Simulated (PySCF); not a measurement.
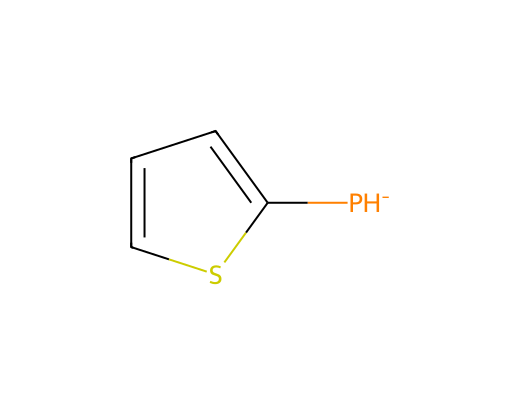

Figure made from data computed with PySCF.

State: charge −1, singlet.

Give its SMILES.

Answer. [PH-]c1cccs1

Give the formula, hydrogens included.

Answer. C4H4PS, charge -1.

An optimisation with GFN2-xTB gave a structure of which point group?

Answer. Cs.

Time and hardware: the TDDFT B3LYP/def2-SVPD run behind this (10 atoms in its input) took 18 s (wall time) on one thread of Arm Neoverse V1, with a peak memory of 0.64 GiB. The host was shared, so the time is rough.
